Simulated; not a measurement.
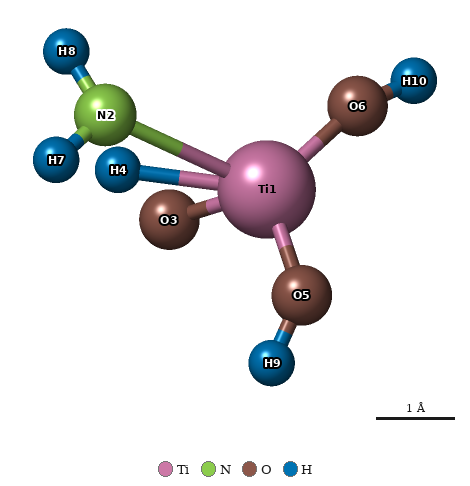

**Figure 1.** The input geometry (ball-and-stick view, seen at a tilt; atoms are numbered from 1 in the order of the input). Sticks mark near contacts. Bond lengths as drawn: H–N 1.01 Å, H–O 0.96 Å, H–Ti 1.94 Å, N–Ti 2.52 Å and O–Ti 1.64 to 1.73 Å.

TiNH5O3: geometry relaxation

System: TiNH5O3.
Method: RKS PBE0-D4/def2-SVP.

The input holds or restrains some coordinates. It belongs to a series of runs on one base structure; here: pulled along the bonds that form and break, towards end B. Figures and captions count atoms from 1; the log counts them from 0 in places.

**What the program printed**
```
The last accepted step is kept in [file] (removed where the run ends without a failure and the disk answers)
Engine: dft, x86_64-unknown-linux-gnu
Functional definition: PBE0
  parameter a = 0.25
  parameter kappa = 0.804
  parameter beta = 0.06672455060314922
  exchange = (1 - a)*pbe_x(kappa = kappa, mu = beta*pi^2/3) + a*exact_x
  correlation = pbe_c(beta = beta)
1260 factors; integrals over basis functions are off by at most 2.6e-4 eV
mean field evaluation 1: about -30789.2260 eV, gradient 1.0e2 eV
mean field evaluation 2: about -30478.9472 eV, gradient 4.2e2 eV
mean field evaluation 4: about -30804.7058 eV, gradient 4.6e1 eV
mean field evaluation 8: about -30808.3747 eV, gradient 1.7e-1 eV
mean field evaluation 16: about -30808.4179 eV, gradient 3.3e-4 eV
mean field -30808.41787723 eV, -1132.1884742926 hartree, gradient 3.2e-5 eV, S^2 0.000000; 0 other end points of the search recorded, 0 dependent functions left out
the calculation of the forces begins
reference -30808.41794990 eV, -1132.1884769632 hartree; 29, 29 occupied and 83, 83 virtual orbitals, 1260 factors
relax step   1: F+E_penalty+E_count = -30808.58278729 eV  Δ(F+E_penalty+E_count) = +0.000e0 eV  max|allowed force component| = 3.247e0 eV/Å  E_restraint = 33.99481096 eV  max|allowed force component, restraints' pulls added| = 3.874e1 eV/Å  Δτ_max = 0.0000 Å  (32 SCF iters, accepted)
  distance H 3 - N 1 = 1.3445 Å
  distance Ti 0 - N 1 = 2.5205 Å
  distance H 3 - O 2 = 1.2831 Å
these checks for a lower state are left out or cut short: starts, cluster_reference, orbital_swaps, neighbouring_geometries, increment
1260 factors; integrals over basis functions are off by at most 3.9e-4 eV
mean field -30808.12689779 eV, -1132.1777809954 hartree, gradient 1.2e-5 eV, S^2 0.000000; 0 other end points of the search recorded, 0 dependent functions left out
[... from here on the field's lines of each further geometry are left out, up to the last ...]
relax step   2: F+E_penalty+E_count = -30808.28926661 eV  Δ(F+E_penalty+E_count) = +2.935e-1 eV  max|allowed force component| = 6.943e0 eV/Å  E_restraint = 16.09076064 eV  max|allowed force component, restraints' pulls added| = 2.704e1 eV/Å  Δτ_max = 0.1949 Å  (42 SCF iters, accepted)
relax step   3: F+E_penalty+E_count = -30808.30019027 eV  Δ(F+E_penalty+E_count) = -1.092e-2 eV  max|allowed force component| = 6.223e0 eV/Å  E_restraint = 5.96554232 eV  max|allowed force component, restraints' pulls added| = 1.246e1 eV/Å  Δτ_max = 0.1949 Å  (43 SCF iters, accepted)
relax step   4: F+E_penalty+E_count = -30808.32966649 eV  Δ(F+E_penalty+E_count) = -2.948e-2 eV  max|allowed force component| = 3.629e0 eV/Å  E_restraint = 1.17056633 eV  max|allowed force component, restraints' pulls added| = 5.807e0 eV/Å  Δτ_max = 0.1949 Å  (42 SCF iters, accepted)
relax step   5: F+E_penalty+E_count = -30808.61085964 eV  Δ(F+E_penalty+E_count) = -2.812e-1 eV  max|allowed force component| = 2.347e0 eV/Å  E_restraint = 0.02395870 eV  max|allowed force component, restraints' pulls added| = 1.544e0 eV/Å  Δτ_max = 0.1969 Å  (42 SCF iters, accepted)
relax step   6: F+E_penalty+E_count = -30808.90111849 eV  Δ(F+E_penalty+E_count) = -2.903e-1 eV  max|allowed force component| = 1.657e0 eV/Å  E_restraint = 0.01962246 eV  max|allowed force component, restraints' pulls added| = 8.419e-1 eV/Å  Δτ_max = 0.2000 Å  (42 SCF iters, accepted)
relax step   7: F+E_penalty+E_count = -30809.05640162 eV  Δ(F+E_penalty+E_count) = -1.553e-1 eV  max|allowed force component| = 6.563e-1 eV/Å  E_restraint = 0.01742267 eV  max|allowed force component, restraints' pulls added| = 7.371e-1 eV/Å  Δτ_max = 0.1953 Å  (42 SCF iters, accepted)
relax step   8: F+E_penalty+E_count = -30809.11353424 eV  Δ(F+E_penalty+E_count) = -5.713e-2 eV  max|allowed force component| = 5.470e-1 eV/Å  E_restraint = 0.00573005 eV  max|allowed force component, restraints' pulls added| = 5.424e-1 eV/Å  Δτ_max = 0.1997 Å  (41 SCF iters, accepted)
relax step   9: F+E_penalty+E_count = -30809.16789441 eV  Δ(F+E_penalty+E_count) = -5.436e-2 eV  max|allowed force component| = 5.254e-1 eV/Å  E_restraint = 0.00332375 eV  max|allowed force component, restraints' pulls added| = 3.996e-1 eV/Å  Δτ_max = 0.2000 Å  (41 SCF iters, accepted)
relax step  10: F+E_penalty+E_count = -30809.18705406 eV  Δ(F+E_penalty+E_count) = -1.916e-2 eV  max|allowed force component| = 4.515e-1 eV/Å  E_restraint = 0.00446874 eV  max|allowed force component, restraints' pulls added| = 1.632e-1 eV/Å  Δτ_max = 0.1088 Å  (35 SCF iters, accepted)
the calculation of the forces begins
reference -30809.04911884 eV, -1132.2116719939 hartree; 29, 29 occupied and 83, 83 virtual orbitals, 1260 factors
relax step  11: F+E_penalty+E_count = -30809.18744208 eV  Δ(F+E_penalty+E_count) = -3.880e-4 eV  max|allowed force component| = 5.296e-1 eV/Å  E_restraint = 0.00435901 eV  max|allowed force component, restraints' pulls added| = 1.044e-1 eV/Å  Δτ_max = 0.0594 Å  (36 SCF iters, accepted)
  distance H 3 - N 1 = 1.0226 Å
  distance Ti 0 - N 1 = 3.5936 Å
  distance H 3 - O 2 = 2.2738 Å
```

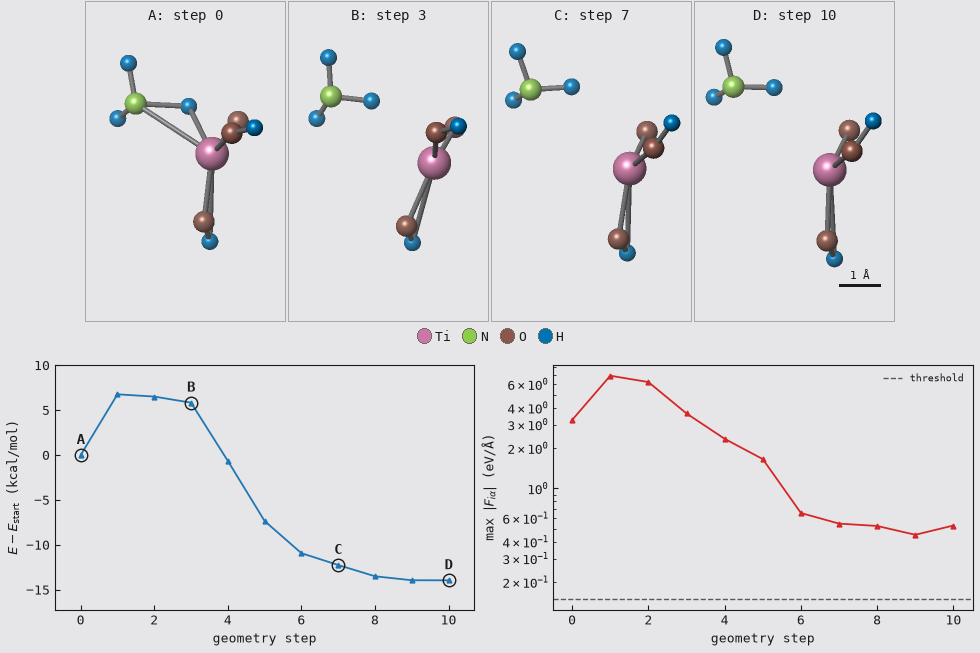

**Figure 2.** Frames of the restrained relaxation (ball-and-stick view, seen at an oblique angle) above the curves, on which the letters mark them (the first geometry is step 0 here and step 1 in the log).

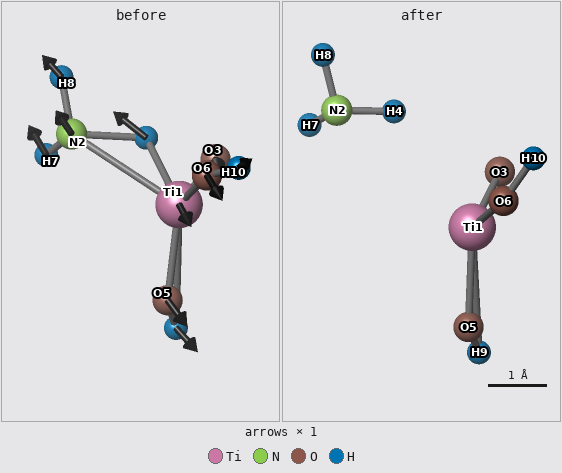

**Figure 3.** Before (left) and after (right) the restrained relaxation, at one scale (ball-and-stick view, seen at an oblique angle). The black arrows give the displacements, at true length. After 10 geometry steps the energy has fallen by 13.9 kcal/mol. Largest force component: 3.2 eV/Å at the start, 0.53 eV/Å at the end. The largest move after the best rigid fit is that of H4, 0.79 Å. By element the largest moves are H 0.79 Å, O 0.63 Å, N 0.62 Å, Ti 0.52 Å. Distances before and after: Ti1–H4 1.940 → 3.133 Å, Ti1–N2 2.520 → 3.594 Å, N2–H4 1.344 → 1.023 Å, Ti1–O6 1.712 → 1.806 Å. New bonds form: N2–H4 (1.34 → 1.02 Å). Bonds break: Ti1–H4 (1.94 → 3.13 Å), Ti1–N2 (2.52 → 3.59 Å). Among the angles that change: Ti1–O6–H10 159.6° → 130.8°, O3–Ti1–H9 93.1° → 98.3°, O3–Ti1–O5 110.2° → 115.1°. (Atoms are counted from 1 in the order of the input.)

```
1260 factors; integrals over basis functions are off by at most 5.6e-4 eV
mean field -30809.04904707 eV, -1132.2116693562 hartree, gradient 1.3e-5 eV, S^2 0.000000; 1 other end points of the search recorded, 0 dependent functions left out
the calculation of the forces begins
reference -30809.04911884 eV, -1132.2116719939 hartree; 29, 29 occupied and 83, 83 virtual orbitals, 1260 factors
Total energy: -30809.18751385 eV, -1132.2167579168 hartree
Atom 0 at    -1.136863     0.476372     0.252193 Å, force     0.529555    -0.229297    -0.067065 eV/Å
Atom 1 at     2.273756    -0.585857    -0.139132 Å, force    -0.412435     0.185666     0.089662 eV/Å
Atom 2 at    -0.781223    -0.766135    -0.694745 Å, force    -0.105285     0.016252    -0.001485 eV/Å
Atom 3 at     1.475946    -1.024984    -0.604259 Å, force     0.056537    -0.053744    -0.034767 eV/Å
Atom 4 at    -1.546971     2.005052    -0.613045 Å, force    -0.037448     0.104359    -0.055189 eV/Å
Atom 5 at    -2.046842     0.065928     1.756813 Å, force    -0.047427    -0.005571     0.060528 eV/Å
Atom 6 at     2.905920    -0.272713    -0.873301 Å, force    -0.001578    -0.004123     0.002109 eV/Å
Atom 7 at     2.760847    -1.321051     0.369509 Å, force    -0.004203    -0.000917    -0.000436 eV/Å
Atom 8 at    -1.560831     2.205058    -1.553372 Å, force     0.004307    -0.020490     0.025086 eV/Å
Atom 9 at    -2.343739    -0.781670     2.099439 Å, force     0.017979     0.007864    -0.018441 eV/Å
Dipole moment:     0.368907    -0.118652    -0.039570 e Å
```

**Trajectory as extended XYZ (Å, eV, eV/Å), 11 frames, from step=1 to step=11**
```
10
Properties=species:S:1:pos:R:3:forces:R:3 step=1 energy=-30808.58279
Ti   -0.7162    0.1841    0.1905    3.2472  -0.3679  -0.5888
N     1.7488   -0.3053   -0.0021   -3.2047  -0.5065  -0.9542
O    -0.5382   -0.9758   -0.9591   -0.8072  -0.8705  -0.7301
H     0.7014   -0.8304   -0.6615    2.5547   0.3931   0.6653
O    -0.9856    1.7257   -0.5526   -0.5147   1.7616  -0.7427
O    -1.5239   -0.2569    1.6336   -1.4117  -0.4579   1.9617
H     2.3061    0.0929   -0.7502    0.1131   0.1978   0.0062
H     2.2308   -1.1217    0.3555    0.0664  -0.0646   0.2344
H    -0.9872    1.9878   -1.4783   -0.0241   0.0228   0.0476
H    -2.2360   -0.5004    2.2243   -0.0190  -0.1079   0.1007
10
Properties=species:S:1:pos:R:3:forces:R:3 step=2 energy=-30808.28927
Ti   -0.8968    0.2011    0.1736    3.8990  -2.4799  -3.5118
N     1.8742   -0.3524   -0.0353   -6.9426   0.3201  -0.9109
O    -0.6755   -0.9842   -0.9817   -0.6730   0.8657   1.0247
H     0.8831   -0.7929   -0.6017    3.1556   0.8933   1.3192
O    -0.9978    1.7537   -0.5593   -0.6008   2.4172  -0.6358
O    -1.5518   -0.2593    1.6566   -1.2790  -0.5302   2.6027
H     2.3346    0.0954   -0.7693    1.5752   0.6170  -1.2840
H     2.2594   -1.1469    0.3597    1.5950  -1.8564   0.7827
H    -0.9872    1.9918   -1.4833    0.0499   0.1956  -0.3697
H    -2.2421   -0.5063    2.2408   -0.7793  -0.4425   0.9829
10
Properties=species:S:1:pos:R:3:forces:R:3 step=3 energy=-30808.30019
Ti   -1.0520    0.2075    0.1418    3.2961  -3.0103  -4.2212
N     1.9560   -0.3883   -0.0641   -6.2233   0.9499  -0.1723
O    -0.8098   -0.9868   -0.9982   -0.6605   1.3828   1.4647
H     1.0670   -0.7601   -0.5462    1.3739   0.3472   0.6023
O    -1.0039    1.7819   -0.5660   -0.4675   2.3811  -0.3533
O    -1.5660   -0.2650    1.6822   -0.9100  -0.4481   2.5756
H     2.3619    0.1038   -0.7909    2.1790   0.7459  -1.4586
H     2.2869   -1.1769    0.3704    2.1562  -2.0839   0.9383
H    -0.9861    1.9975   -1.4910    0.1375   0.2783  -0.6224
H    -2.2540   -0.5137    2.2620   -0.8812  -0.5427   1.2468
10
Properties=species:S:1:pos:R:3:forces:R:3 step=4 energy=-30808.32967
Ti   -1.2379    0.2045    0.0834    1.9692  -1.7693  -2.3302
N     2.0457   -0.4161   -0.0833   -3.6287   1.0051   0.4286
O    -0.9221   -0.9775   -1.0005   -0.5136   0.7687   0.7417
H     1.1895   -0.7452   -0.5138   -0.5489  -0.2615  -0.2164
O    -1.0157    1.8241   -0.5766   -0.4011   1.3409  -0.1390
O    -1.5871   -0.2727    1.7194   -0.4983  -0.0914   1.3064
H     2.4283    0.1186   -0.8191    1.9071   0.0741  -0.5339
H     2.3522   -1.2199    0.3912    1.8820  -0.8665   0.2354
H    -0.9791    2.0154   -1.5107    0.2544   0.2230  -0.4170
H    -2.2737   -0.5312    2.3102   -0.4221  -0.4231   0.9244
10
Properties=species:S:1:pos:R:3:forces:R:3 step=5 energy=-30808.61086
Ti   -1.4276    0.2270    0.0357    1.2882  -0.6351  -0.2728
N     2.0783   -0.4571   -0.1061   -2.3473   0.1037  -0.2548
O    -0.9708   -0.9378   -0.9817   -0.3907   0.3378   0.2113
H     1.2850   -0.8697   -0.6175    0.2802   0.1141   0.2096
O    -1.1695    1.8978   -0.5992    0.0372   0.3765  -1.4286
O    -1.6442   -0.2399    1.7649   -1.1213  -0.0800   0.4733
H     2.5657    0.1156   -0.7871    0.8537  -0.5597   0.4233
H     2.4863   -1.2169    0.4255    0.8929   0.3645  -0.4094
H    -0.9163    2.0646   -1.5424   -0.2248  -0.1487   1.3379
H    -2.2869   -0.5835    2.4080    0.7318   0.1269  -0.2898
10
Properties=species:S:1:pos:R:3:forces:R:3 step=6 energy=-30808.90112
Ti   -1.3054    0.2566    0.0820    0.7694  -0.1613   0.2121
N     2.1859   -0.4935   -0.1024   -1.6565   0.3304   0.0245
O    -0.9070   -0.9044   -0.9567   -0.1819   0.2377   0.1882
H     1.3356   -0.8474   -0.5585    0.2792  -0.0512   0.0116
O    -1.3355    1.9347   -0.6208    0.1066  -0.1240  -0.6694
O    -1.8061   -0.2068    1.7628   -0.5512   0.1200  -0.1902
H     2.7102   -0.0159   -0.8295    0.4905  -0.4365   0.2161
H     2.6205   -1.2958    0.3398    0.5368   0.1600  -0.3151
H    -1.0961    2.1432   -1.5453   -0.2071  -0.1028   0.7268
H    -2.4021   -0.5706    2.4287    0.4140   0.0278  -0.2045
10
Properties=species:S:1:pos:R:3:forces:R:3 step=7 energy=-30809.05640
Ti   -1.2767    0.3128    0.1413    0.4636   0.0274   0.1816
N     2.2124   -0.5208   -0.1225   -0.6563  -0.0087  -0.3251
O    -0.8326   -0.8426   -0.8766   -0.1445   0.0635   0.0561
H     1.4535   -0.9650   -0.6606    0.2394   0.1054   0.1704
O    -1.4606    1.9588   -0.6276    0.1284  -0.3234  -0.0079
O    -1.9592   -0.1542    1.7529   -0.2416   0.1642  -0.1603
H     2.8269   -0.1021   -0.8247   -0.0034  -0.1056   0.1922
H     2.7250   -1.2890    0.3092    0.0636   0.0909  -0.0190
H    -1.2064    2.1810   -1.5329   -0.1316  -0.0360   0.1869
H    -2.4823   -0.5789    2.4416    0.2824   0.0224  -0.2750
10
Properties=species:S:1:pos:R:3:forces:R:3 step=8 energy=-30809.11353
Ti   -1.1831    0.4191    0.2333    0.5470  -0.1928   0.2269
N     2.2536   -0.5341   -0.1847   -0.4716   0.0822   0.2037
O    -0.7804   -0.7559   -0.7697   -0.0839  -0.1975  -0.2022
H     1.4658   -1.0480   -0.5867    0.0824   0.0200  -0.0868
O    -1.4033    2.0255   -0.5701   -0.2261   0.0163  -0.5403
O    -2.1036   -0.0565    1.7035   -0.2359  -0.1381   0.5424
H     2.8502   -0.2474   -0.9574    0.0029  -0.0165  -0.0188
H     2.7844   -1.2028    0.3702    0.0427   0.0210  -0.0288
H    -1.3935    2.1177   -1.5363    0.0894   0.0941   0.4292
H    -2.4902   -0.7176    2.2981    0.2529   0.3114  -0.5253
10
Properties=species:S:1:pos:R:3:forces:R:3 step=9 energy=-30809.16789
Ti   -1.1492    0.4674    0.2725    0.4556  -0.5254  -0.2865
N     2.2621   -0.5974   -0.1266   -0.3148   0.3025   0.0018
O    -0.7900   -0.7867   -0.6696   -0.1751   0.3952   0.2228
H     1.4739   -1.0022   -0.6346    0.0153  -0.0926  -0.0314
O    -1.5407    1.9927   -0.6345    0.1155  -0.1246   0.1805
O    -2.0512    0.0580    1.7855   -0.1881  -0.1576   0.0416
H     2.8575   -0.1486   -0.8239   -0.0343  -0.0878   0.0810
H     2.7975   -1.3710    0.2627   -0.0191   0.0143   0.0008
H    -1.4328    2.1452   -1.5771   -0.0674  -0.0056  -0.0448
H    -2.4271   -0.7574    2.1457    0.2125   0.2817  -0.1658
10
Properties=species:S:1:pos:R:3:forces:R:3 step=10 energy=-30809.18705
Ti   -1.1357    0.4827    0.2720    0.4515   0.0146   0.0006
N     2.2695   -0.5879   -0.1410   -0.3953   0.1760   0.0846
O    -0.7790   -0.7563   -0.6734   -0.0922  -0.1034  -0.0904
H     1.4778   -1.0281   -0.6153    0.0489  -0.0398  -0.0302
O    -1.5394    2.0138   -0.6086    0.0074  -0.0681   0.0475
O    -2.0653    0.0736    1.7680   -0.0113   0.0151  -0.0091
H     2.8916   -0.2416   -0.8691   -0.0020  -0.0077   0.0016
H     2.7733   -1.3301    0.3406   -0.0047   0.0064   0.0079
H    -1.5278    2.1560   -1.5589   -0.0047   0.0253  -0.0243
H    -2.3649   -0.7822    2.0858    0.0024  -0.0184   0.0118
10
Properties=species:S:1:pos:R:3:forces:R:3 step=11 energy=-30809.18744
Ti   -1.1369    0.4764    0.2522    0.5296  -0.2293  -0.0671
N     2.2738   -0.5859   -0.1391   -0.4124   0.1857   0.0897
O    -0.7812   -0.7661   -0.6947   -0.1053   0.0163  -0.0015
H     1.4759   -1.0250   -0.6043    0.0565  -0.0537  -0.0348
O    -1.5470    2.0051   -0.6130   -0.0374   0.1044  -0.0552
O    -2.0468    0.0659    1.7568   -0.0474  -0.0056   0.0605
H     2.9059   -0.2727   -0.8733   -0.0016  -0.0041   0.0021
H     2.7608   -1.3211    0.3695   -0.0042  -0.0009  -0.0004
H    -1.5608    2.2051   -1.5534    0.0043  -0.0205   0.0251
H    -2.3437   -0.7817    2.0994    0.0180   0.0079  -0.0184
```

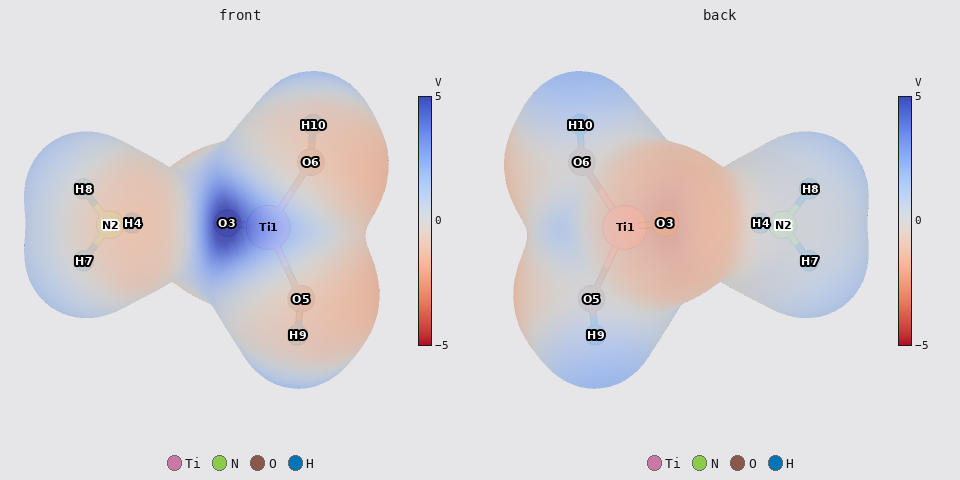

**Figure 4.** The electrostatic potential painted on the density surface at 0.001 e/bohr³, seen face on and from behind; red is negative and blue positive.

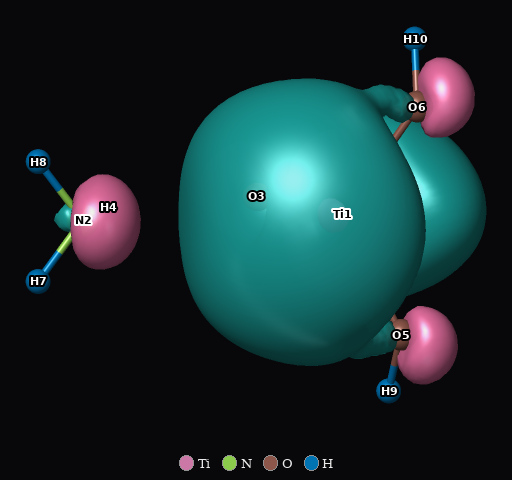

**Figure 5.** One frontier orbital at ±0.06 Å⁻³ᐟ² (teal and pink are the two phases), seen at a tilt. The LUMO, at −1.83 eV. Its weight (Hirshfeld) is mainly on Ti1 (85 %).

This output came from the following input.

**Input file**
```yaml
crystal:
  periodic: [false, false, false]
  atoms:
    - { symbol: Ti, position_ang: [-0.7162, 0.1841, 0.1905] }
    - { symbol: "N", position_ang: [1.7488, -0.3053, -0.0021] }
    - { symbol: O, position_ang: [-0.5382, -0.9758, -0.9591] }
    - { symbol: H, position_ang: [0.7014, -0.8304, -0.6615] }
    - { symbol: O, position_ang: [-0.9856, 1.7257, -0.5526] }
    - { symbol: O, position_ang: [-1.5239, -0.2569, 1.6336] }
    - { symbol: H, position_ang: [2.3061, 0.0929, -0.7502] }
    - { symbol: H, position_ang: [2.2308, -1.1217, 0.3555] }
    - { symbol: H, position_ang: [-0.9872, 1.9878, -1.4783] }
    - { symbol: H, position_ang: [-2.236, -0.5004, 2.2243] }
basis:
  gaussian: { orbitals: def2-SVP }
hamiltonian:
  xc: pbe0
  dispersion: d4
relax:
  f_tol: 0.15
  max_steps: 25
  restrain:
    - { distance: [3, 1], at: 1.02, k: 30.0 }
    - { distance: [0, 1], at: 3.61, k: 30.0 }
    - { distance: [3, 2], at: 2.27, k: 30.0 }
output:
  orbitals: {}
```

Launched with:
```bash
dft run input.yaml --threads 2 --pin off --max-ram 3072MiB --backend cpu --events-out ev --progress --plain --runs-dir out
```

**Key numbers**

- outcome: converged under the restraints of the input
- total energy: −30809.1875 eV
- mean-field energy: −30809.0491 eV
- largest force (length of the vector) at the end, held atoms and coordinates included: 0.581 eV/Å
- hardware: 2 threads of Intel Xeon (Granite Rapids), 16 GiB of memory available, shared host
- wall time: 25 s (CPU time 48 s)
- peak memory: 0.29 GiB
